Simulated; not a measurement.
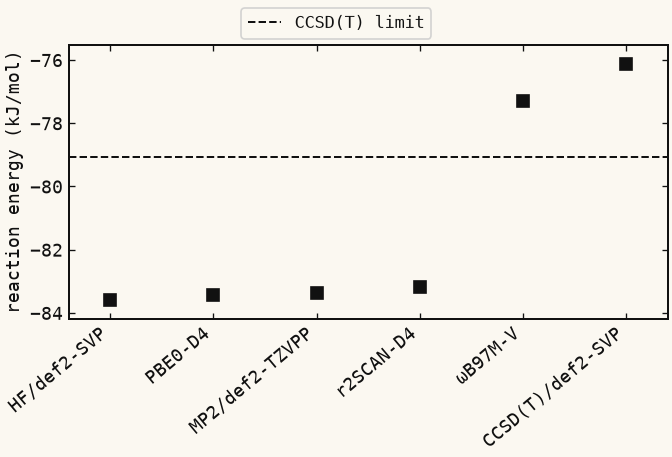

Electronic reaction energy of CH₆FGeNO ([NH2][GeH]([OH])[CH2]F) + H₂S (S) → GeNH₅SO ([NH2][GeH]([OH])[SH]) + CH₃F (CF) (SMILES in brackets) at several levels (functionals in def2-TZVPP unless a basis is named), isolated molecules at PBE0-D4 triple-zeta geometries, minima by their frequencies, no zero-point or thermal terms. The line is frozen-core CCSD(T) at the basis limit (MP2 extrapolated from triple and quadruple zeta, plus CCSD(T) less MP2 in a smaller set). The distance of HF/def2-SVP, MP2/def2-TZVPP and CCSD(T)/def2-SVP to the limit includes basis error.

> Which level comes closest to the line (CCSD(T) limit), and which misses most?

Closest ωB97M-V (−77.3 kJ/mol), against −79.1 kJ/mol; farthest HF/def2-SVP (−83.6 kJ/mol).

> What do zero-point energy and temperature add?

Zero-point change 10.0 kJ/mol; at 298.15 K and 1 bar the CCSD(T) limit plus thermal terms gives an enthalpy of reaction of −70.3 and a free energy of −70.4 kJ/mol (harmonic PBE0-D4 modes, ideal gas).

Known limits of this run: no scalar relativity up to krypton; outer-core shells are correlated without core-valence functions, which makes the correlated values less sure; one conformer of each flexible molecule.
